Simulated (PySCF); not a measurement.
Run report: C2H6S2, NMR shielding calculation

- system: C2H6S2 (1,2-ethanedithiol), SMILES SCCS
- method: GIAO PBE0/pcSseg-1 NMR shielding, non-relativistic, gas phase (PySCF 2.14.0)

The geometry comes from this level: GFN2-xTB, MD frame at 2700 fs, 100 K. Figures and captions count atoms from 1; the log counts them from 0 in places.

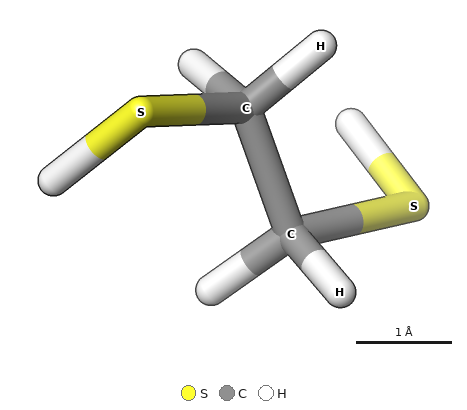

*The input geometry (stick view, seen at a tilt).*

Bond lengths as drawn: C–C 1.48 Å, C–H 1.07 to 1.11 Å, C–S 1.81 to 1.83 Å and H–S 1.30 to 1.33 Å.

**Summary**

```json
{"quantity": "outcome", "value": "converged"}
{"quantity": "total energy", "value": "−875.771466 hartree"}
{"quantity": "HOMO", "value": "−6.91 eV"}
{"quantity": "LUMO", "value": "0.21 eV"}
{"quantity": "dipole moment", "value": "1.61 D"}
{"quantity": "isotropic shielding, S", "value": "575.7 to 579.1 ppm"}
{"quantity": "isotropic shielding, C", "value": "152.5 to 153.6 ppm"}
{"quantity": "isotropic shielding, H", "value": "28.9 to 30.9 ppm"}
{"quantity": "hardware", "value": "1 CPU thread, shared host"}
{"quantity": "wall time", "value": "7.9 s"}
{"quantity": "peak memory", "value": "0.52 GiB"}
```

**The input**
```
{"job": {"kind": "nmr", "xc": "PBE0", "basis": "pcSseg-1", "pop": false}, "charge": 0, "multiplicity": 1}
S     -1.737539     1.272139    -0.314933
C     -0.048714     0.610527    -0.338408
C      0.701365     1.299794     0.737400
S      2.502546     1.006352     0.720966
H     -1.944551     1.142572     0.963943
H     -0.038192    -0.484963    -0.180226
H      0.257303     0.813140    -1.362906
H      0.615536     2.369147     0.695292
H      0.296777     0.942530     1.696250
H      2.352147    -0.306573     0.908138
```

The first line tells a small driver script what to run in PySCF; the rest is the geometry in Å.

Run as:
```bash
OMP_NUM_THREADS=1 python <driver script> task.json out
```

**Log**
```
coarse grid: 9144 points
cycle   1  E = -875.7251736861  dE =  3.166e-01  |g| = 2.258e-01  |ddm| = 2.802e+00
cycle   2  E = -875.7333051419  dE = -8.131e-03  |g| = 1.835e-01  |ddm| = 5.977e-01
cycle   3  E = -875.7427455911  dE = -9.440e-03  |g| = 2.445e-02  |ddm| = 2.614e-01
cycle   4  E = -875.7428382142  dE = -9.262e-05  |g| = 1.162e-02  |ddm| = 3.977e-02
cycle   5  E = -875.7428722094  dE = -3.400e-05  |g| = 4.251e-03  |ddm| = 1.701e-02
cycle   6  E = -875.7428764609  dE = -4.252e-06  |g| = 6.971e-04  |ddm| = 3.999e-03
final grid: 78144 points
cycle   7  E = -875.7714549261  dE = -2.121e-05  |g| = 6.966e-03  |ddm| = 2.360e-02
cycle   8  E = -875.7714436733  dE =  1.125e-05  |g| = 9.522e-03  |ddm| = 1.404e-02
cycle   9  E = -875.7714663454  dE = -2.267e-05  |g| = 6.157e-04  |ddm| = 8.948e-03
cycle  10  E = -875.7714664422  dE = -9.685e-08  |g| = 7.169e-05  |ddm| = 8.083e-04
cycle  11  E = -875.7714664433  dE = -1.136e-09  |g| = 2.624e-05  |ddm| = 1.164e-04
cycle  12  E = -875.7714664435  dE = -1.919e-10  |g| = 4.403e-06  |ddm| = 3.914e-05
```

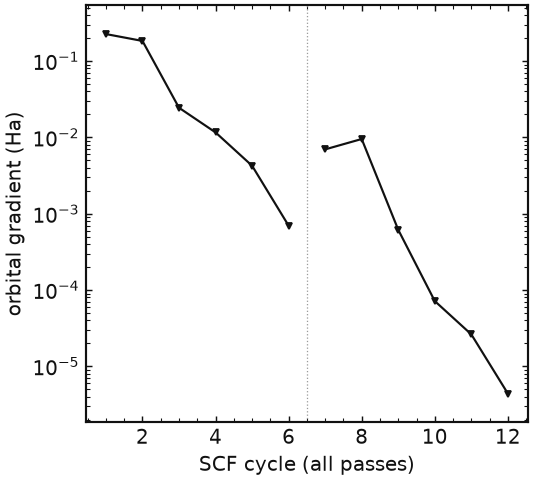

*Convergence of the self-consistent field: orbital gradient against the SCF cycle. The dotted line marks the change from a coarse to the final integration grid.*

The first 6 cycles use a coarse grid, the final grid takes over at cycle 7, and the field converges after 12 cycles in all.

```
converged SCF energy = -875.7714664435

GIAO shielding tensors (ppm)
atom      isotropic    diamagn.    paramagn.     s11        s22        s33       span
  0 S      579.099    1055.525    -476.426    407.990    521.309    807.997    400.008
  1 C      153.610     248.963     -95.353    136.963    148.649    175.219     38.256
  2 C      152.490     249.578     -97.087    125.308    154.289    177.874     52.566
  3 S      575.663    1054.498    -478.835    386.758    543.379    796.852    410.095
  4 H       30.944      31.171      -0.227     24.057     29.575     39.202     15.145
  5 H       28.913      31.249      -2.336     23.018     29.431     34.290     11.272
  6 H       29.404      30.289      -0.885     23.996     29.053     35.163     11.167
  7 H       29.554      30.362      -0.808     23.295     30.762     34.606     11.311
  8 H       29.040      30.882      -1.842     22.209     31.132     33.780     11.571
  9 H       30.043      29.450       0.593     22.783     28.940     38.405     15.622
```

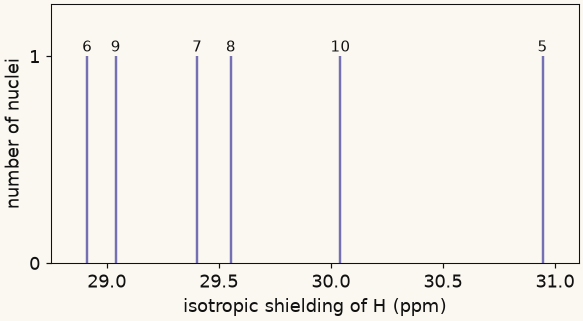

*Isotropic shieldings of the hydrogen nuclei in this fixed geometry, labelled by atom number; shielding grows to the right, so chemical shift grows to the left.*

The least shielded is H6 (28.9 ppm), the most shielded H5 (30.9 ppm).

Hardware used: one thread of Arm Neoverse V1. The machine was shared with other jobs.
